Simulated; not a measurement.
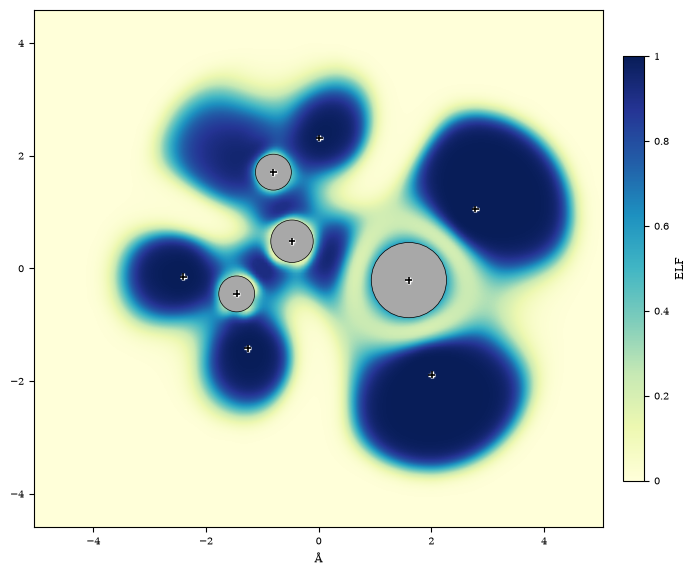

The ELF on a plane through atoms (crosses mark nuclei in the plane; grey discs cover the cores).

Computed with RKS PBE0-D4/def2-TZVPP.

Candidates:
A. FH5NPSi (SMILES N[SiH](F)P)
B. CH5InN2 (SMILES N=[C](N)[InH2])
C. CH3BO2S

**Which candidate gave the map?**

Candidate B: CH5InN2 on the plane of atoms H8, In4 and H9, which holds N, C, In and H. C–N (1.28 Å): the ELF peaks at about 0.90 between the atoms, as expected for localised, covalent bonding. C–In (2.19 Å): the ELF peaks at about 0.95 in the valence shell of C, 0.7 Å from its nucleus, and drops to about 0.20 between the two atoms.

Run times: 3 timed runs behind this (PBE0-D4/def2-TZVPP single point) needed 3.6 to 7 s of wall time each, on 2 threads of Arm Neoverse N1 or Arm Neoverse V1. Shared hosts; development build.
